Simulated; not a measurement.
# Al3Pt2: one candidate of a structure search

Where does this trial cell of Al3Pt2 go when cell and atoms are let free?

Method: DFT PBE, scalar-relativistic, plane waves, PAW.

## (1) The system as given

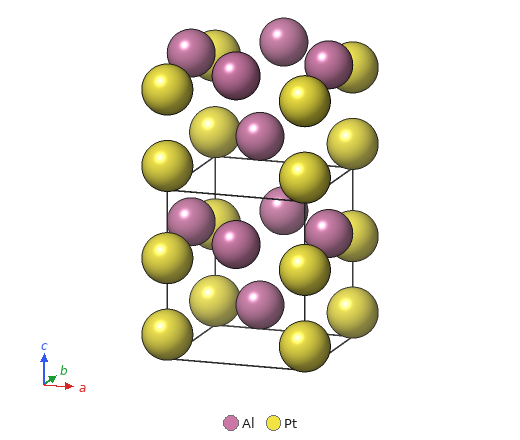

The starting structure, seen slightly off an axis (aluminium pink, platinum yellow). 1×1×2 cells are drawn. Atoms on the faces are drawn again on the opposite ones.

Coordinates:

```
Al Pt
1.0
     4.24286    0.00000    0.00000
     0.00000    4.24286    0.00000
     0.00000    0.00000    5.06981
Al Pt
3 2
Direct
  0.50000 0.00000 0.71143
  0.00000 0.50000 0.71143
  0.50000 0.50000 0.25267
  0.00000 0.00000 0.59583
  0.00000 0.00000 0.14251
```

A structure generator made this guess: random cell by space group and Wyckoff sites (P4mm, No. 99). Lengths come from tabulated atomic sizes and are only a guess.

## (2) The guess as it stands, on a coarse mesh

Input file input.yaml:

```yaml
crystal:
  lattice:
    - [4.2428578, 0.0, 0.0]
    - [0.0, 4.2428578, 0.0]
    - [0.0, 0.0, 5.06980871]
  atoms:
    - { symbol: Al, position: [0.5, 0.0, 0.71143227] }
    - { symbol: Al, position: [0.0, 0.5, 0.71143227] }
    - { symbol: Al, position: [0.5, 0.5, 0.25267359] }
    - { symbol: Pt, position: [0.0, 0.0, 0.59583433] }
    - { symbol: Pt, position: [0.0, 0.0, 0.14250547] }
basis:
  ecutwfc: 420
kpoints:
  mp_grid: { grid: [4, 4, 4] }
hamiltonian:
  xc: pbe
scf:
  occupations: { method: gaussian, width: 0.1 }
  lower_state_search: "off"
output:
  forces: true
  stress: true
  eigenvalues: true
```

Started as:

```
$ dft run input.yaml --threads 1 --pin off --max-ram 2560MiB --backend cpu --events-out ev --progress --plain --runs-dir out
```

What it wrote (excerpt; [...] marks lines left out):

```text
[...]
SCF converged after 8 iterations
Free energy (F): -26657.380556 eV
[...]
E sigma→0 (E₀):  -26657.373503 eV
Entropy (-TS):   -0.014106 eV (-2.821 meV/atom)
Fermi energy:    11.597698 eV
[...]
--- Forces (eV/Å), atoms counted from 1 ---
  atom   1  Al    -0.00000000     0.00000000     2.72322615
  atom   2  Al     0.00000000     0.00000000     2.72322615
  atom   3  Al     0.00000000     0.00000000    -0.33226078
  atom   4  Pt    -0.00000000     0.00000000     0.62304488
  atom   5  Pt     0.00000000     0.00000000    -5.73726858
[...]
--- Stress (GPa, compression-positive) ---
       14.030800       0.000000      -0.000000
        0.000000      14.030800       0.000000
       -0.000000       0.000000      25.005210
  P = ⅓ Tr σ = 17.6889 GPa (176.889 kbar)
--- Band table (eV; the first three rows and the last of 18) ---
  k-point 0: bands = ["-87.8985", "-86.3084", "-42.3108", "-42.3108", "-42.2626", "-40.6091", "-40.4693", "-40.4693", "1.3939", "4.6608", "4.7118", "5.7777", "5.7777", "6.5521", "6.6903", "8.4136", "8.7189", "9.3358", "9.8239", "9.8239", "10.7527", "10.7527", "11.9602", "13.5580", [...]
[...]
```

Run time: 3.3 s. Hardware: 1 thread of Arm Neoverse V2, shared host; peak memory 0.3 GiB.

Read-out: pressure 17.7 GPa, largest force 5.74 eV/Å, gap on this mesh none (metal). A cheap, loose relaxation comes first.

[end of part 1 of 3]
